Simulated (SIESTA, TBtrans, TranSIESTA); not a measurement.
# Green-function transport: Sb chain with a C atom bridging one bond, part 4 of 4

How does Sb chain with a C atom bridging one bond carry current as the voltage rises? The current runs along the third cell vector; the first and last atoms are layers of the leads.

SIESTA 5.4.2, TranSIESTA 5.4.2 and TBtrans 5.4.2; PBEsol, numerical atomic orbitals (SZP), PseudoDojo norm-conserving files converted to PSML; Green functions with half-infinite leads (the session's first sound run).

So far, transmission at the Fermi level: step 4 (T(E) at 0 V, case first run) 1.78; step 6 (bias 0.1 V) 1.78; step 8 (bias 0.2 V) 1.78; step 10 (bias 0.4 V) 1.77; step 13 (bias 0.7 V) 1.76.

## (16) The junction at zero bias: eta = 1e-05

This step: PBEsol, numerical atomic orbitals (SZP), PseudoDojo norm-conserving files converted to PSML; open system by non-equilibrium Green functions (TranSIESTA 5.4.2).

Changed here: eta 1.00e-5 eV. The broadening keeps the self-energies finite; too much of it smears T(E).

The input, DEV.fdf:

```
SystemLabel DEV
NumberOfAtoms 11
NumberOfSpecies 2
%block ChemicalSpeciesLabel
  1 51 Sb
  2 6 C
%endblock ChemicalSpeciesLabel
LatticeConstant 1.0 Ang
%block LatticeVectors
  9.000000 0.000000 0.000000
  0.000000 9.000000 0.000000
  0.000000 0.000000 27.700000
%endblock LatticeVectors
AtomicCoordinatesFormat Ang
%block AtomicCoordinatesAndAtomicSpecies
  4.500000 4.500000 1.375000 1
  4.500000 4.500000 4.125000 1
  4.500000 4.500000 6.875000 1
  4.500000 4.500000 9.625000 1
  4.500000 4.500000 12.375000 1
  5.805862 4.500000 13.850000 2
  4.500000 4.500000 15.325000 1
  4.500000 4.500000 18.075000 1
  4.500000 4.500000 20.825000 1
  4.500000 4.500000 23.575000 1
  4.500000 4.500000 26.325000 1
%endblock AtomicCoordinatesAndAtomicSpecies
XC.Functional GGA
XC.Authors PBEsol
PAO.BasisSize SZP
PAO.EnergyShift 0.01 Ry
PAO.SplitNorm 0.15
Mesh.Cutoff 250 Ry
ElectronicTemperature 300 K
Spin non-polarized
MaxSCFIterations 200
SCF.MustConverge true
SCF.DM.Tolerance 0.002
SCF.H.Tolerance 0.03 eV
TS.SCF.DM.Tolerance 0.0001
TS.SCF.H.Tolerance 2.205e-04 Ry
SCF.Mixer.Method Pulay
SCF.Mixer.Weight 0.1
SCF.Mixer.History 10
WriteMullikenPop 1
%block kgrid.MonkhorstPack
  1 0 0 0.0
  0 1 0 0.0
  0 0 6 0.0
%endblock kgrid.MonkhorstPack
%block TS.Elecs
  Left
  Right
%endblock TS.Elecs
%block TS.Elec.Left
  HS ELEC.TSHS
  DM-init bulk
  chemical-potential Left
  semi-inf-direction -A3
  electrode-position 1
  bulk true
  Eta 1e-05 eV
  Out-of-core true
  tbt.Out-of-core false
%endblock TS.Elec.Left
%block TS.Elec.Right
  HS ELEC.TSHS
  DM-init bulk
  chemical-potential Right
  semi-inf-direction +A3
  electrode-position end -1
  bulk true
  Eta 1e-05 eV
  Out-of-core true
  tbt.Out-of-core false
%endblock TS.Elec.Right
%block TS.ChemPots
  Left
  Right
%endblock TS.ChemPots
%block TS.ChemPot.Left
  mu V/2
  contour.eq
    begin
      C-Left
      T-Left
    end
%endblock TS.ChemPot.Left
%block TS.Contour.C-Left
  part circle
  from -50.0 eV + V/2 to -10 kT + V/2
  points 25
  method g-legendre
%endblock TS.Contour.C-Left
%block TS.Contour.T-Left
  part tail
  from prev to inf
  points 10
  method g-fermi
%endblock TS.Contour.T-Left
%block TS.ChemPot.Right
  mu -V/2
  contour.eq
    begin
      C-Right
      T-Right
    end
%endblock TS.ChemPot.Right
%block TS.Contour.C-Right
  part circle
  from -50.0 eV - V/2 to -10 kT - V/2
  points 25
  method g-legendre
%endblock TS.Contour.C-Right
%block TS.Contour.T-Right
  part tail
  from prev to inf
  points 10
  method g-fermi
%endblock TS.Contour.T-Right
TS.Elecs.Neglect.Principal true
TS.Contours.Eq.Pole 2.5 eV
%block TS.Contours.nEq
  neq
%endblock TS.Contours.nEq
%block TS.Contour.nEq.neq
  part line
  from -|V|/2 - 5 kT to |V|/2 + 5 kT
  delta 0.02 eV
  method mid-rule
%endblock TS.Contour.nEq.neq
SaveElectrostaticPotential true
DM.UseSaveDM true
SolutionMethod transiesta
TS.Voltage 0 eV
TS.SCF.dQ.Converge false
TS.Contours.nEq.Eta 0.005 eV
```

On the command line:

```console
$ OMP_NUM_THREADS=1 mpirun -n 2 siesta DEV.fdf > main.v0.scf0.out
```

Output:

```text
[...]
initatomlists: Number of atoms, orbitals, and projectors:     11   149   188
siesta: k-grid: Number of k-points = 4
ts: Voltage                                         =    0.0000 Volts
Attempting to read DM, EDM from TSDE file... Failed...
Attempting to read DM from file... Failed...
InitMesh: MESH = 90 x 90 x 270 = 2187000
[...]
iscf     Eharris(eV)        E_KS(eV)     FreeEng(eV)     dDmax    Ef(eV) dHmax(eV)
[...]
ts-scf:    7   -30381.166363   -30381.163564   -30381.163564  0.000229 -4.561905  0.004172
[...]
ts-q:    63.129    44.132     0.868    44.132     0.868 -0.231E-02
ts-scf:   10   -30381.164022   -30381.161783   -30381.161783  0.000059 -4.561905  0.001759
[...]
SCF Convergence by DM+H criterion
max |DM_out - DM_in|         :     0.0000588906
max |H_out - H_in|      (eV) :     0.0017591401
     Q(TS) - Q(dev)          :    -0.0023099357
SCF cycle converged after 10 iterations
Total charge                  [Q]  :    153.99769
Excess charge                [dQ]  : -2.30994E-03
siesta:         Total =  -24832.375504
siesta:         Fermi =      -4.561905
dhscf: Vacuum level (max, mean) =    0.135516    0.017609 eV
Job completed
```

Wall time 24 s (2 MPI ranks of Arm Neoverse V2, shared host); peak memory 0.65 GiB.

This step gave:

| Property | Result |
| --- | --- |
| excess charge of the open region | -0.00231 e |

The open region is not held to a fixed charge; it ends 0.0023 electron under neutrality, which is small. The largest force on an atom between the electrode layers and over 3 Å from them is 3.4 eV/Å, so this geometry lies far from its minimum at this level.

## (17) T(E) at 0 V: eta = 1e-05

This step: PBEsol, numerical atomic orbitals (SZP), PseudoDojo norm-conserving files converted to PSML; open system by non-equilibrium Green functions (TBtrans 5.4.2).

The input, TBT.fdf:

```
TS.Voltage 0 eV
%block TBT.k
  1 0 0 0.0
  0 1 0 0.0
  0 0 1 0.0
%endblock TBT.k
%block TBT.Contour.line
  from -2.0125 eV to 2.0125 eV
  delta 0.025 eV
  method mid-rule
%endblock TBT.Contour.line
TBT.T.Bulk true
TBT.DOS.Gf true
TBT.T.Eig 3
TBT.Elecs.Eta 1e-05 eV
TBT.DOS.A true
TBT.Current.Orb true
%include DEV.fdf
```

On the command line:

```console
$ OMP_NUM_THREADS=1 mpirun -n 2 tbtrans TBT.fdf > main.v0.tbt0.out
```

Output:

```text
[set-up: chosen lines alone; mixer, timer, moment and ruler lines and repeats of a warning are left out throughout]
                           *  WELCOME TO TBtrans  *
reinit: Reading from file TBT.fdf
reinit: System Label: DEV
tbt: Number of transport k-points = 1
tbt: Electronic temperature (reference)             =  300.0000 K
tbt: No applied bias
tbt:           >> Electrodes <<
tbt: >> Left
tbt:   Chemical shift                               =    0.000000 eV
tbt:   Electronic temperature                       =  300.000000 K
[...]
tbt:   Chemical shift                               =    0.000000 eV
tbt:   Electronic temperature                       =  300.000000 K
tbt:   Electrode self-energy imaginary Eta          =  0.1000E-04 eV
ts:              >> TBtrans contour <<
 Left principal cell is perfect!
 Right principal cell is perfect!
Region (5): [A]-device
  [ 4 -- 8 ]
  [ 1 -- 3 ]
  [ 4 -- 5 ]
  [ 9 -- 11 ]
  [ 7 -- 8 ]
Region (3): [TRI] device region
tbt: [memory] sum of electrode and sparse: 488.207 kB
tbt: Estimated file size of DEV.TBT.nc: 2.335 MB
[...]
Currents (ensure entire Fermi function window):
Left -> Right, V [V] / I [A]:  0.00000     V /  0.00000     A
Left -> Right, V [V] / P [W]:  0.00000     V /  0.00000     W
```

Wall time 1.6 s (2 MPI ranks); peak memory 0.2 GiB.

Numbers from this step:

| Quantity | Value |
| --- | --- |
| transmission at the Fermi level | 1.777 |
| open channels of the lead | 3.000 |
| thermopower | 1.641 μV/K |

One spin. Table of transmission by energy, zero at the Fermi level:

```csv
energy (eV),transmission
-2.0000,0.212
-1.7500,0.414
-1.5000,0.996
-1.2500,1.46
-1.0000,1.73
-0.7500,1.87
-0.5000,1.91
-0.2500,1.87
0.0000,1.78
0.2500,1.70
0.5000,1.71
0.7500,1.76
1.0000,1.83
1.2500,1.88
1.5000,1.93
1.5750,1.93
1.7500,1.89
2.0000,0.993
```

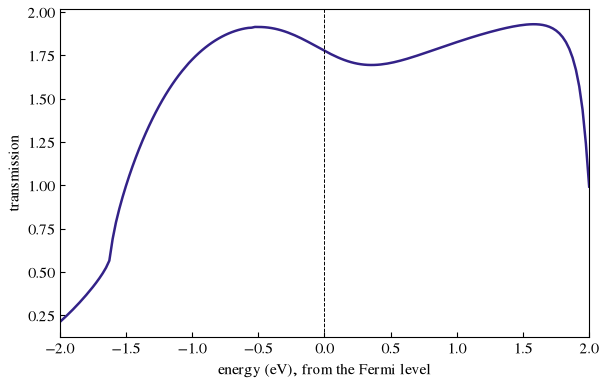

Transmission against energy.

The conductance is 1.78 G0, within 0.5 % of that of the case first run. The largest eigenchannels at the Fermi level pass 0.93, 0.55 and 0.29.

## (18) The I-V curve, case eta 1.00e-5 eV

This step: PBEsol, numerical atomic orbitals (SZP), PseudoDojo norm-conserving files converted to PSML; open system by non-equilibrium Green functions (SIESTA post-processed).

The current through one cell, both spins by bias:

```csv
bias (V),self-consistent (μA),from the zero-bias transmission (μA)
0.0000,0,0
0.1000,13.8,13.8
0.2000,27.5,27.6
```

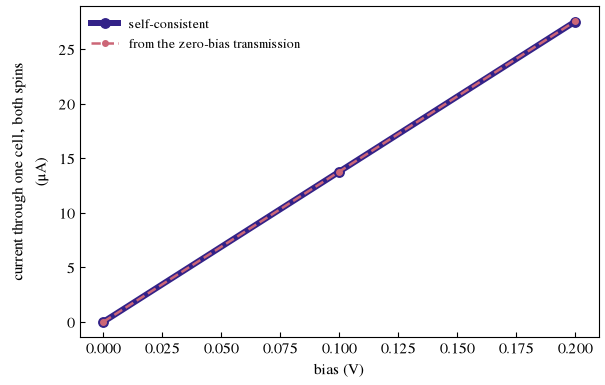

Current through one cell, both spins, plotted against bias.

## (19) Outcome

```
conductance, first run           : 1.78 G₀
conductance, eta 1.00e-5 eV      : 1.78 G₀
current at 0.7 V, first run      : 95.9 μA
current at 0.2 V, eta 1.00e-5 eV : 27.5 μA
```

The junction conducts 1.78 G0 at zero bias and carries 95.9 μA at 0.7 V. In the case first run the junction passes 59 % of what the lead's channels allow. At 0.7 V the self-consistent current is 0.99 times what the zero-bias transmission gives. The geometry stands as built, unrelaxed; at zero bias the first case bears forces up to 3.4 eV/Å on atoms away from the electrode layers. The leads are evenly spaced chains of single atoms, an idealisation: real ones can dimerise or buckle, and some carry moments. Of the session's 20 records, 5 are not shown: repeated electrode runs and relaxations, cycles of the same form as earlier ones, some side tests of settings, or summaries that rest on unsound runs.

[Logs are printed without paths, hosts, clocks, repeated set-up lines and the standing remarks that a program may print on its own settings, such as how far it seeks lower states.]

[Hosts, paths, dates, database ids (printed as entryN), source tags and the programs' standing remarks are cut or masked in the printed files.]

[The hand estimate by Mott's formula is printed only where it lies within 25 % of the full integral.]
